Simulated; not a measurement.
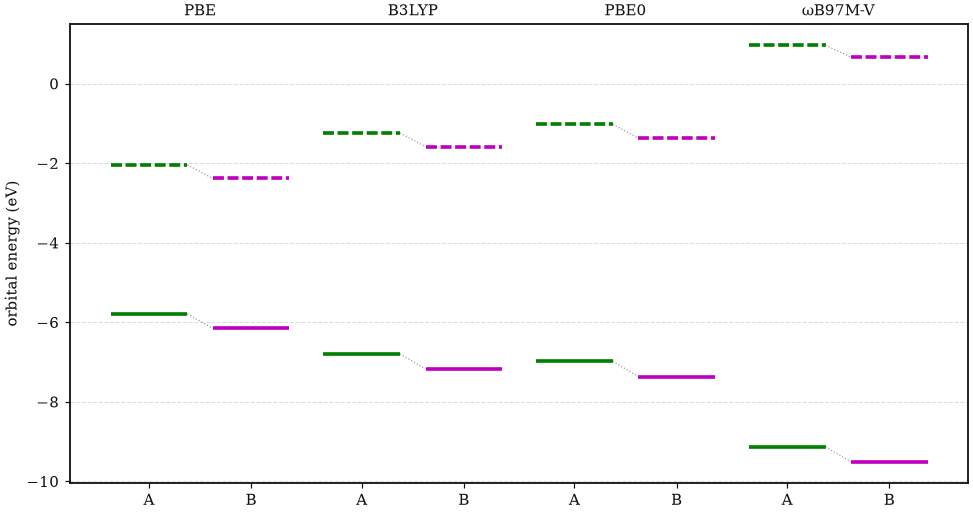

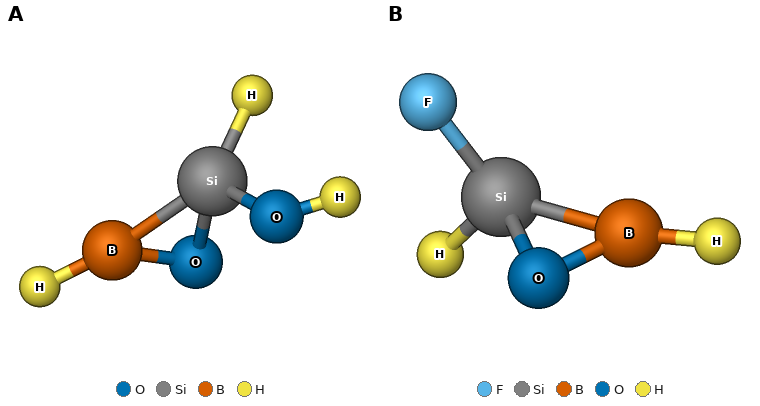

One change: A, BSiH₃O₂ (SMILES O[Si@@H]1BO1), becomes B, BSiH₂OF (SMILES F[Si@H]1BO1). OH on Si is replaced by F. HOMO (solid) and LUMO (dashed) computed in def2-TZVPP at PBE0-D4/def2-TZVP geometries, both minima by their frequencies, gas phase. Empty levels above zero depend strongly on the basis.

### What does the change do to HOMO and LUMO?

PBE: the HOMO falls by 0.36 eV, the LUMO falls by 0.34 eV, and the separation goes from 3.75 to 3.77 eV. B3LYP: the HOMO falls by 0.38 eV, the LUMO falls by 0.34 eV, and the separation goes from 5.55 to 5.60 eV. PBE0: the HOMO falls by 0.38 eV, the LUMO falls by 0.34 eV, and the separation goes from 5.96 to 6.00 eV. ωB97M-V: the HOMO falls by 0.37 eV, the LUMO falls by 0.30 eV, and the separation goes from 10.10 to 10.18 eV.

### Do the functionals agree on the effect?

They agree on the direction for both levels; the HOMO shift lies between −0.38 and −0.36 eV and the LUMO shift between −0.34 and −0.30 eV, while the separations themselves differ by up to 6.4 eV between functionals.
